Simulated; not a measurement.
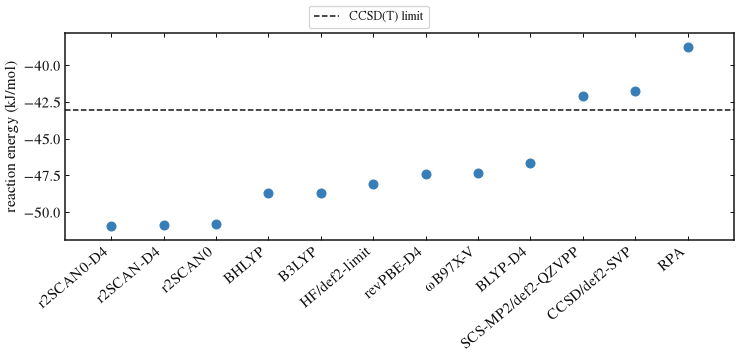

Electronic reaction energy of C₂H₆Se (CC[SeH]) + CH₅BSi (B1C[SiH2]1) → C₂H₇BSi (CB1C[SiH2]1) + CH₄Se (C[SeH]) (SMILES in brackets) at several levels (functionals in def2-TZVPP unless a basis is named), isolated molecules at PBE0-D4 triple-zeta geometries, minima by their frequencies, no zero-point or thermal terms. The line is frozen-core CCSD(T) at the basis limit (MP2 extrapolated from triple and quadruple zeta, plus CCSD(T) less MP2 in a smaller set). RPA holds a correlation term that converges slowly with the basis, so part of the distance to the limit is basis error. No dispersion term is added to r2SCAN0, BHLYP and B3LYP. The distance of SCS-MP2/def2-QZVPP and CCSD/def2-SVP to the limit includes basis error.

Question: Which level comes closest to the line (CCSD(T) limit), and which misses most?

Answer: Closest SCS-MP2/def2-QZVPP (−42.1 kJ/mol), against −43.1 kJ/mol; farthest r2SCAN0-D4 (−50.9 kJ/mol).

Question: Give the values.

Answer:
| level | kJ/mol | less CCSD(T) limit |
| --- | --- | --- |
| r2SCAN0-D4 | −50.9 | −7.9 |
| r2SCAN-D4 | −50.9 | −7.8 |
| r2SCAN0 | −50.8 | −7.7 |
| BHLYP | −48.7 | −5.6 |
| B3LYP | −48.7 | −5.6 |
| HF/def2-limit | −48.1 | −5.0 |
| revPBE-D4 | −47.4 | −4.3 |
| ωB97X-V | −47.3 | −4.3 |
| BLYP-D4 | −46.6 | −3.6 |
| SCS-MP2/def2-QZVPP | −42.1 | 1.0 |
| CCSD/def2-SVP | −41.7 | 1.3 |
| RPA | −38.8 | 4.3 |
| CCSD(T) limit | −43.1 | 0.0 |

Known limits of this run: no scalar relativity up to krypton; outer-core shells are correlated without core-valence functions, which makes the correlated values less sure.
